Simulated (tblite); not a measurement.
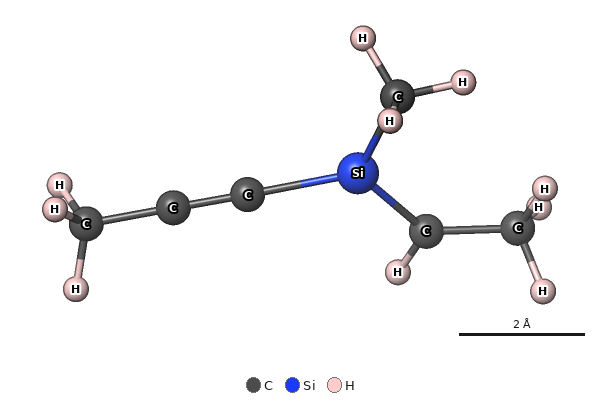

**Figure 1.** The input geometry (ball-and-stick view, seen at a tilt). Bond lengths as drawn: C–C 1.21 to 1.47 Å, C–H 1.08 to 1.10 Å and C–Si 1.81 to 1.88 Å.

**Run report: C6H10Si (charge +1), frequency calculation**

The run: frequency calculation of C6H10Si, charge +1, multiplicity 2, SMILES CC#C[Si](C)[CH+]C. Method and program: GFN2-xTB harmonic vibrations, gas phase (tblite 0.8.0).

## The input
```
{"job": {"kind": "ir", "xc": "GFN2-xTB", "basis": "xTB"}, "charge": 1, "multiplicity": 2}
C      4.123654    -0.521081    -0.150440
C      2.723372    -0.328164     0.037023
C      1.531163    -0.158789     0.187560
Si    -0.246226     0.074528     0.450889
C     -1.105233     1.098861    -0.802416
C     -1.118692    -0.689542     1.926198
C     -2.518713     1.485245    -0.790593
H      4.569210     0.377603    -0.577058
H      4.295158    -1.356929    -0.829348
H      4.601717    -0.739932     0.804319
H     -0.530121     1.464982    -1.645871
H     -0.866611    -1.745201     2.023657
H     -2.202512    -0.613869     1.846085
H     -0.821182    -0.200728     2.853296
H     -2.607982     2.574274    -0.867707
H     -3.066930     1.138509     0.080821
H     -3.013041     1.115427    -1.696365
```

The first line tells a small driver script what to run in tblite; the rest is the geometry in Å.

Machine: 1 CPU thread, shared host.

Launch command:
```bash
OMP_NUM_THREADS=1 python <driver script> task.json out
```

## What the program printed
```
mode    cm-1     km/mol
  1     -33.2      0.01
  2      24.0      0.03
  3      58.3      0.16
  4      63.8      0.04
  5     114.0      5.43
  6     126.1      2.82
  7     146.7      1.72
  8     211.2     36.36
  9     244.4     34.06
 10     303.8      9.66
 11     325.1      4.29
 12     339.3      2.74
 13     555.1     44.87
 14     587.9     16.15
 15     739.6     42.24
 16     808.6     57.93
 17     832.2    125.34
 18     853.5    183.11
 19     894.3     13.56
 20     981.5     16.49
 21     989.6     12.22
 22    1005.4     15.53
 23    1159.9      3.02
 24    1173.8     13.14
 25    1290.0     18.74
 26    1344.9    123.38
 27    1357.7     49.38
 28    1368.8     48.28
 29    1392.9     10.16
 30    1396.0     20.12
 31    1396.6     23.52
 32    1414.1     11.11
 33    1420.5     12.53
 34    1450.9     20.81
 35    2268.1    932.76
 36    2911.4      3.18
 37    2953.9      9.03
 38    3005.7      0.73
 39    3011.1      0.14
 40    3013.2      1.25
 41    3013.5      3.34
 42    3014.4      3.30
 43    3017.5     15.01
 44    3026.8      8.29
 45    3054.7      7.31
ZPE 351.069  H(298)-E 383.547  G(298)-E 253.104 kJ/mol  S 437.51 J/(mol K)
```

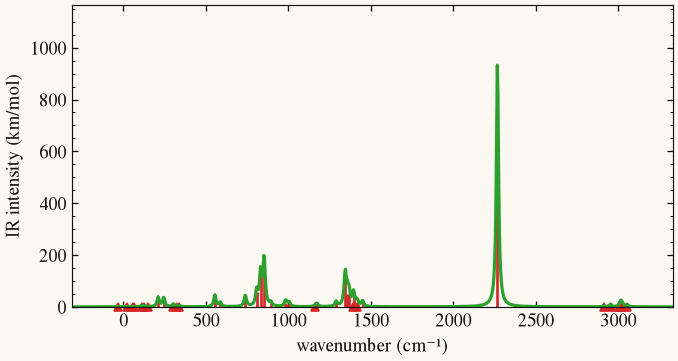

**Figure 2.** Harmonic infrared spectrum, unscaled: sticks (degenerate modes added up, dark ones marked on the axis) with a Lorentzian envelope of 16 cm⁻¹ full width, scaled to the tallest stick; imaginary modes are drawn at negative wavenumbers. 45 modes from 33i to 3055 cm⁻¹, 1 imaginary beyond 8i (33i cm⁻¹): not a clean minimum; so soft a mode can be a shallow saddle, an incomplete relaxation or noise of the force constants. The strongest line is at 2268 cm⁻¹ (933 km/mol).

## Summary

| quantity | value |
| --- | --- |
| outcome | converged |
| total energy | −520.4208 eV |
| zero-point energy | 83.9070 kcal/mol |
| wall time | 0.56 s |
| peak memory | 0.5 GiB |

Hardware used: one thread of Arm Neoverse V2. The machine was shared with other jobs.
